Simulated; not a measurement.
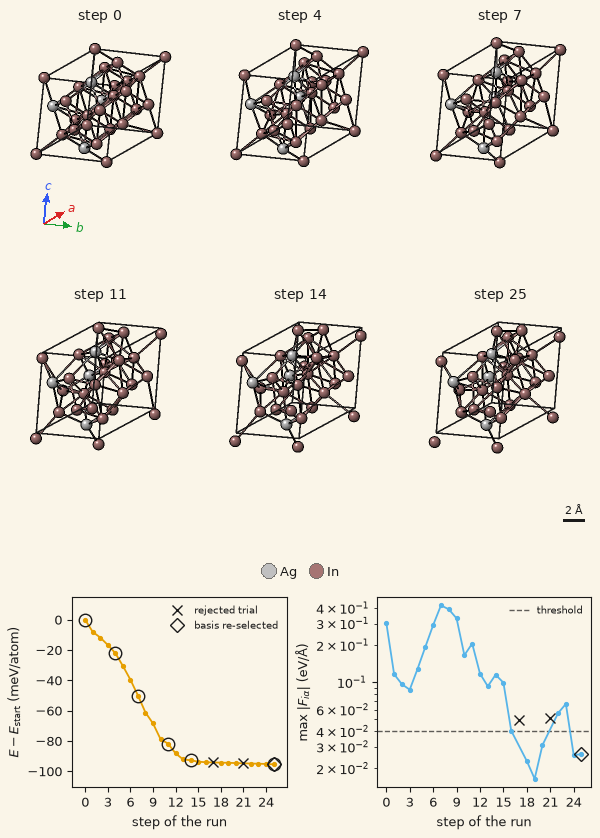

Frames of a relaxation of solid In4Ag (a generated structure, set up in P1) (coarse preliminary run), marked on the history of the run. Style: ball-and-stick. Shown: the cell of the calculation, from a free direction.

Case: elements placed on the bcc lattice at random.

All numbers below come from DFT PBE, scalar-relativistic, plane waves, PAW. (plane-wave cutoff 420 eV; k-point mesh 2 × 2 × 2; occupations gaussian; smearing width 0.1 eV; mesh shifted by (0.5, 0.5, 0.5); no spin polarisation; cell and atoms relaxed; force threshold 0.04 eV/Å; at most 50 steps)

Describe the path.

Answer. The energy falls by 95.3 meV per atom in 22 accepted moves (25 points after the start). The largest force component goes from 0.3 to 0.026 eV/Å. The pressure goes from 0.02 to 0.00 GPa. The line search rejected the trial steps at points 17, 21 of the run. The SCF was repeated once at an unchanged geometry on a basis and grid sized afresh for the cell, which shifted the energy by 0.3 meV per atom at most. An In atom moves most relative to the cell: 1.28 Å roughly along [−1 −2 1]. By element the largest moves are In 1.28 Å, Ag 1.04 Å. The volume changes by +1.0 %, with a 8.089 → 8.866 Å (+9.6 %), b 8.089 → 7.074 Å (−12.5 %), c 8.089 → 8.532 Å (+5.5 %), α 80.9° → 81.2°, β 80.9° → 82.7°, γ 80.9° → 79.0°. Some distances before and after: In–In 5.247 → 3.374 Å, In–In 5.189 → 3.387 Å, Ag–Ag 3.216 → 4.803 Å, Ag–In 3.189 → 4.696 Å. New bonds form, among them: Ag–In (3.71 → 2.89 Å). Among the angles between lasting bonds that change: Ag–Ag–In 178.7° → 105.8°, Ag–Ag–In 179.7° → 115.4°, In–In–In 178.6° → 116.5°. The space group stays P1 (No. 1). Cost: 9.5 min on 4 threads of Arm Neoverse V1, with other jobs on the host, peak memory 1.9 GiB. From step 0 to 4: an In atom moves most (0.45 Å), energy −21.9 meV per atom. From step 4 to 7: an In atom moves most (0.39 Å), volume +1.5 %, energy −28.0 meV per atom. From step 7 to 11: an Ag atom moves most (0.60 Å), energy −31.8 meV per atom. From step 11 to 14: an Ag atom moves most (0.63 Å), volume −0.4 %, energy −10.9 meV per atom. From step 14 to 25: In atoms move most (0.32 Å), energy −2.7 meV per atom.

```json
{"step": "0", "E − E(0), meV/atom": "0.00", "largest force component, eV/Å": "0.3042", "pressure, GPa": "0.02", "volume, Å³/atom": "25.560", "note": ""}
{"step": "1", "E − E(0), meV/atom": "-7.94", "largest force component, eV/Å": "0.1164", "pressure, GPa": "-0.08", "volume, Å³/atom": "25.560", "note": ""}
{"step": "2", "E − E(0), meV/atom": "-11.67", "largest force component, eV/Å": "0.0965", "pressure, GPa": "0.08", "volume, Å³/atom": "25.476", "note": ""}
{"step": "3", "E − E(0), meV/atom": "-16.58", "largest force component, eV/Å": "0.0871", "pressure, GPa": "0.04", "volume, Å³/atom": "25.542", "note": ""}
{"step": "4", "E − E(0), meV/atom": "-21.93", "largest force component, eV/Å": "0.1284", "pressure, GPa": "0.07", "volume, Å³/atom": "25.562", "note": ""}
{"step": "5", "E − E(0), meV/atom": "-30.40", "largest force component, eV/Å": "0.1937", "pressure, GPa": "0.15", "volume, Å³/atom": "25.584", "note": ""}
{"step": "6", "E − E(0), meV/atom": "-39.47", "largest force component, eV/Å": "0.2911", "pressure, GPa": "0.60", "volume, Å³/atom": "25.599", "note": ""}
{"step": "7", "E − E(0), meV/atom": "-49.92", "largest force component, eV/Å": "0.4207", "pressure, GPa": "-0.21", "volume, Å³/atom": "25.940", "note": ""}
{"step": "8", "E − E(0), meV/atom": "-61.13", "largest force component, eV/Å": "0.3915", "pressure, GPa": "-0.14", "volume, Å³/atom": "25.982", "note": ""}
{"step": "9", "E − E(0), meV/atom": "-68.35", "largest force component, eV/Å": "0.3304", "pressure, GPa": "0.12", "volume, Å³/atom": "25.945", "note": ""}
{"step": "10", "E − E(0), meV/atom": "-78.69", "largest force component, eV/Å": "0.1658", "pressure, GPa": "-0.02", "volume, Å³/atom": "25.998", "note": ""}
{"step": "11", "E − E(0), meV/atom": "-81.70", "largest force component, eV/Å": "0.2062", "pressure, GPa": "0.09", "volume, Å³/atom": "25.954", "note": ""}
{"step": "12", "E − E(0), meV/atom": "-88.08", "largest force component, eV/Å": "0.1176", "pressure, GPa": "0.00", "volume, Å³/atom": "25.902", "note": ""}
{"step": "13", "E − E(0), meV/atom": "-92.11", "largest force component, eV/Å": "0.0928", "pressure, GPa": "0.11", "volume, Å³/atom": "25.809", "note": ""}
{"step": "14", "E − E(0), meV/atom": "-92.63", "largest force component, eV/Å": "0.1152", "pressure, GPa": "0.02", "volume, Å³/atom": "25.841", "note": ""}
{"step": "15", "E − E(0), meV/atom": "-93.55", "largest force component, eV/Å": "0.0993", "pressure, GPa": "-0.05", "volume, Å³/atom": "25.884", "note": ""}
{"step": "16", "E − E(0), meV/atom": "-93.95", "largest force component, eV/Å": "0.0405", "pressure, GPa": "0.05", "volume, Å³/atom": "25.823", "note": ""}
{"step": "17", "E − E(0), meV/atom": "-93.71", "largest force component, eV/Å": "0.0499", "pressure, GPa": "-0.04", "volume, Å³/atom": "25.839", "note": "rejected"}
{"step": "18", "E − E(0), meV/atom": "-94.20", "largest force component, eV/Å": "0.0229", "pressure, GPa": "0.02", "volume, Å³/atom": "25.828", "note": ""}
{"step": "19", "E − E(0), meV/atom": "-94.30", "largest force component, eV/Å": "0.0165", "pressure, GPa": "-0.02", "volume, Å³/atom": "25.837", "note": ""}
{"step": "20", "E − E(0), meV/atom": "-94.50", "largest force component, eV/Å": "0.0309", "pressure, GPa": "-0.04", "volume, Å³/atom": "25.834", "note": ""}
{"step": "21", "E − E(0), meV/atom": "-94.44", "largest force component, eV/Å": "0.0513", "pressure, GPa": "-0.02", "volume, Å³/atom": "25.828", "note": "rejected"}
{"step": "22", "E − E(0), meV/atom": "-94.79", "largest force component, eV/Å": "0.0562", "pressure, GPa": "-0.04", "volume, Å³/atom": "25.847", "note": ""}
{"step": "23", "E − E(0), meV/atom": "-94.91", "largest force component, eV/Å": "0.0668", "pressure, GPa": "0.01", "volume, Å³/atom": "25.829", "note": ""}
{"step": "24", "E − E(0), meV/atom": "-95.07", "largest force component, eV/Å": "0.0258", "pressure, GPa": "0.00", "volume, Å³/atom": "25.822", "note": ""}
{"step": "25", "E − E(0), meV/atom": "-95.33", "largest force component, eV/Å": "0.0261", "pressure, GPa": "0.00", "volume, Å³/atom": "25.822", "note": "same geometry, new basis"}
```

Limits of the set-up: the k-point mesh is coarse for a cell with partly filled bands.
